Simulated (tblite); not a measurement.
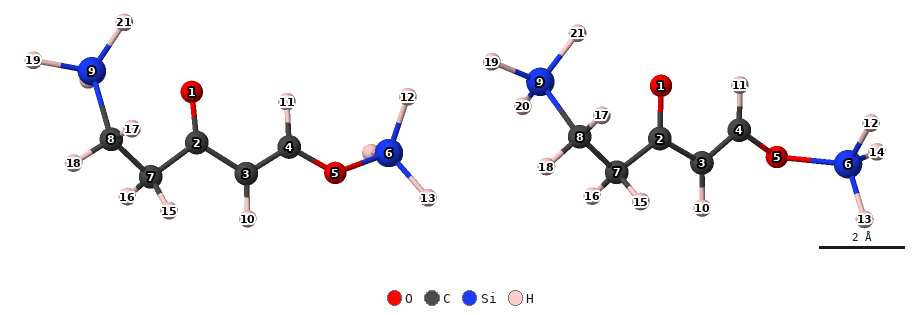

Two geometries of C5H12O2Si2, drawn at one scale. One is the start of a relaxation, the other its converged end. Style: ball-and-stick. Shown at a tilt.

Level of theory: tblite, GFN2-xTB geometry optimisation, gas phase. 

Question: Which geometry has the lower energy?

Answer: The left one is the relaxed one. After 224 geometry steps the energy has fallen by 19.8 kcal/mol. H14 moves most after the best rigid fit: 1.15 Å. Largest moves by element: H 1.15 Å, O 1.09 Å, C 0.69 Å, Si 0.38 Å. Near-neighbour distances that change, for instance: O1–Si9 2.898 → 2.516 Å, O5–Si6 1.720 → 1.642 Å, C8–Si9 1.855 → 1.913 Å, C4–O5 1.378 → 1.322 Å. Bond angles that change, for instance: O5–Si6–H13 114.0° → 98.9°, C4–O5–Si6 125.8° → 133.2°, C3–C2–C7 123.6° → 116.4°. Among other motions, groups turn about C4–O5 by about 80°, O5–Si6 by about 60°, C2–C7 by about 25°.

Timing: the GFN2-xTB geometry optimisation behind this (21 atoms in its input) took 1.8 s of wall time on one thread of Arm Neoverse V2, with a peak memory of 0.24 GiB. The host was shared with other jobs.
